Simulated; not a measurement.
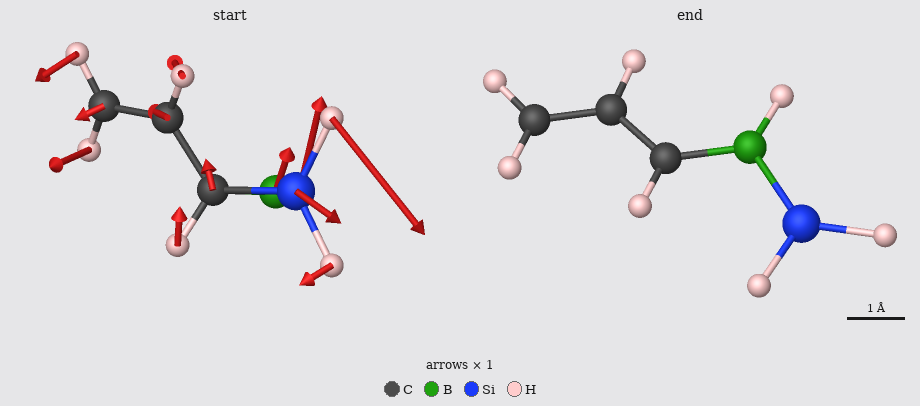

The structure of C3H7BSi (coarse preliminary run) before (left) and after (right) a relaxation, at one scale. The red arrows give the displacements, at their true length.

The picture is a ball-and-stick view, seen from a free direction.

The start comes from a force field.

Theory: RKS PBE-D4/def2-SVP.

Input file:
```yaml
crystal:
  periodic: [false, false, false]
  atoms:
    - {symbol: C, position_ang: [0.937100, -1.994500, 0.049000]}
    - {symbol: C, position_ang: [0.102300, -0.964800, 0.478000]}
    - {symbol: C, position_ang: [0.342300, 0.464600, 0.074500]}
    - {symbol: B, position_ang: [-0.274600, 0.897500, -1.253800]}
    - {symbol: Si, position_ang: [-0.897200, 1.601300, 0.564900]}
    - {symbol: H, position_ang: [0.684900, -2.959500, 0.325600]}
    - {symbol: H, position_ang: [1.759700, -1.741300, -0.610100]}
    - {symbol: H, position_ang: [-0.691100, -1.190900, 1.122900]}
    - {symbol: H, position_ang: [1.422000, 0.843400, 0.244000]}
    - {symbol: H, position_ang: [-0.466400, 0.833700, -2.400200]}
    - {symbol: H, position_ang: [-2.266400, 1.100300, 0.853700]}
    - {symbol: H, position_ang: [-0.575600, 3.054800, 0.585400]}
basis:
  gaussian: {orbitals: def2-SVP}
hamiltonian: {xc: pbe, dispersion: d4}
relax: {f_tol: 0.03, max_steps: 200}
```

Run as
```bash
dft run in.yaml --threads 4 --pin off --events-out ev --progress --plain --max-ram 10444MiB
```

Describe what moved and what it gained.

The energy falls by 1.626 eV in 33 accepted moves (34 points after the start). Largest force component: 4.1 eV/Å at the start, 0.014 eV/Å at the end. The line search rejected the trial step at point 32 of the run, counted from 0. The atom that moves furthest after the best rigid fit is H11 (2.66 Å). Largest moves by element: H 2.66 Å, B 1.20 Å, Si 1.00 Å, C 0.91 Å. Near-neighbour distances that change, for instance: C2–Si5 2.755 → 4.224 Å, C3–Si5 1.752 → 2.823 Å, B4–Si5 2.047 → 1.912 Å, C1–H6 1.035 → 1.101 Å. Bonds break: C3–Si5 (1.75 → 2.82 Å). Among the angles between lasting bonds that change: C3–B4–Si5 56.5° → 111.2°, C3–B4–H10 155.2° → 124.8°, Si5–B4–H10 147.5° → 124.0°.

Run time: the run behind this (12 atoms in its input) took 30 s of wall time on 4 threads of Intel Xeon Platinum 8488C. The host was shared, and the program was a development build.
